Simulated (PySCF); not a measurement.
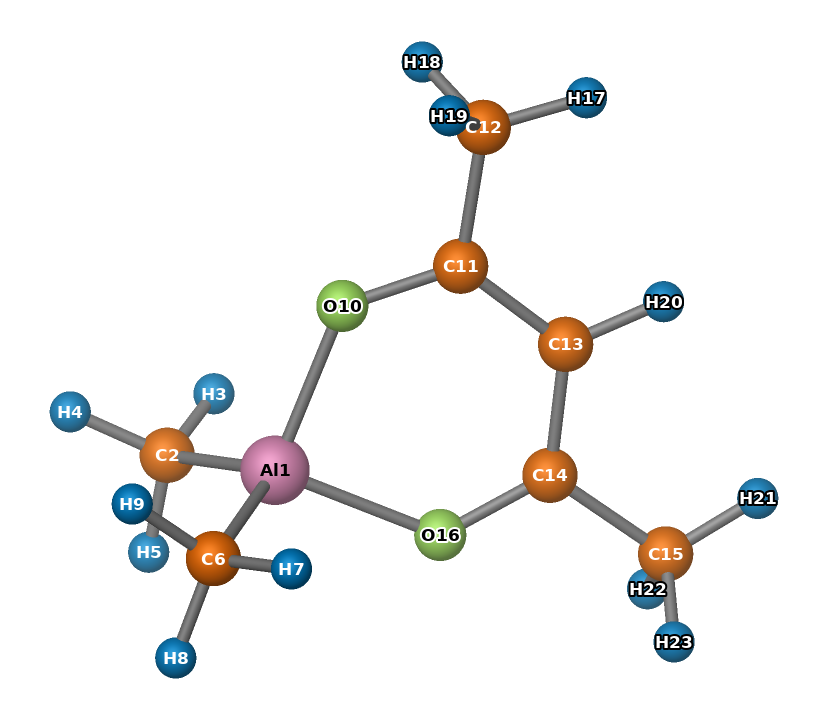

The geometry was computed by an optimisation with PBE0-D3(BJ)/def2-SVP. No frequency run is at hand to confirm it as a minimum. Method: delta-SCF UKS SCAN, pcX-2 on the ionised atom (unc-x2c-TZVPall on a metal), pcseg-1 elsewhere, spin-free X2C (PySCF 2.14.0).

Give the core-electron binding energies (to vacuum; p and d levels without spin–orbit splitting) of Al1 1s, Al1 2p, C2 1s, O10 1s, C11 1s, C12 1s, C13 1s.

| atom | level | binding energy (eV) |
| --- | --- | --- |
| Al1 | 1s | 1565.7 |
| Al1 | 2p | 79.2 |
| C2 | 1s | 288.9 |
| O10 | 1s | 537.9 |
| C11 | 1s | 293.0 |
| C12 | 1s | 291.2 |
| C13 | 1s | 290.2 |

Run time: the PySCF run behind this (23 atoms in its input) took 76 s (wall time) on 2 threads of Intel Xeon 6975P-C, with a peak memory of 1.2 GiB. The host was shared, so the time is rough.
